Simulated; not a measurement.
The system is Au wire of staggered 5-rings.

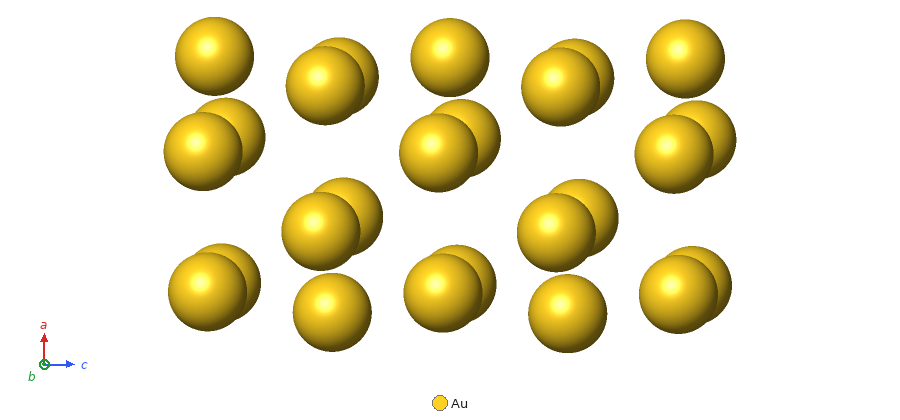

The structure (gold yellow). 1×1×2 cells are drawn. Some periodic images of atoms are drawn too.

The cell holds 10 atoms: 10 Au. Cell: a = 11.704 Å, b = 11.464 Å, c = 4.534 Å, α = 90.0°, β = 90.0°, γ = 90.0°. Vacuum lies along a and b. The structure's axis is c.

```xyz
10
Lattice="11.7040 0.0000 0.0000 0.0000 11.4640 0.0000 0.0000 0.0000 4.5341" Properties=species:S:1:pos:R:3
Au    3.8670    7.1768    0.0000
Au    3.8670    4.2876    0.0000
Au    6.6124    8.0742    0.0000
Au    6.6124    3.3901    0.0000
Au    8.3046    5.7322    0.0000
Au    3.3998    5.7322    2.2670
Au    5.0920    8.0742    2.2670
Au    5.0920    3.3901    2.2670
Au    7.8374    7.1768    2.2670
Au    7.8374    4.2876    2.2670
```

Method: DFT PBE, plane waves, PAW; channels and complex bands of a perfect wire. Run with cutoff 420 eV, 1×1×18 k-mesh, smearing width 0.05 eV. Spin-orbit coupling is left out.

**Question.** Give the electronic bands at this level of theory.

An even count of 190 valence electrons could fill 95 bands, but bands overlap in energy here, so the system is a metal. Of the bands kept, 2 cross the Fermi level on this path.

Electronic bands along the path, in eV, zero at the Fermi level:

```
point  band 92  band 93  band 94  band 95  band 96  band 97  band 98  band 99
    Γ    -1.04    -0.48    -0.45    -0.06     1.90     2.00     2.01     3.31
    Z    -0.91    -0.66    -0.66    -0.65    -0.65     1.58     1.58     1.60
```

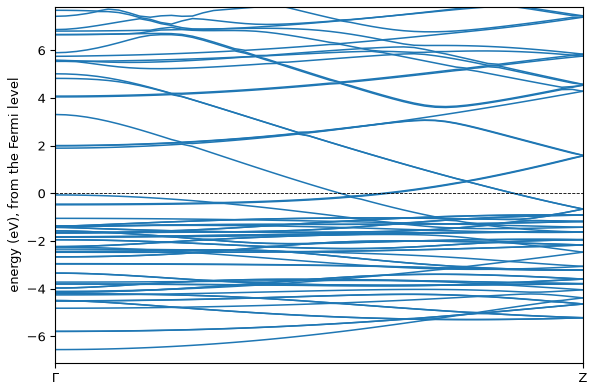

Electronic bands along the path.

Measured cost: 10 min on 4 threads of Arm Neoverse V2, shared host (SCF, transmission, bands and DOS, PBE, Au, 10 atoms, k-mesh 1×1×18, cutoff 420 eV).

[Logs are printed without paths, hosts, clocks, repeated set-up lines and the standing remarks that a program may print on its own settings, such as how far it seeks lower states.]

[Hosts, paths, dates, database ids (printed as entryN), source tags and the programs' standing remarks are cut or masked in the printed files.]
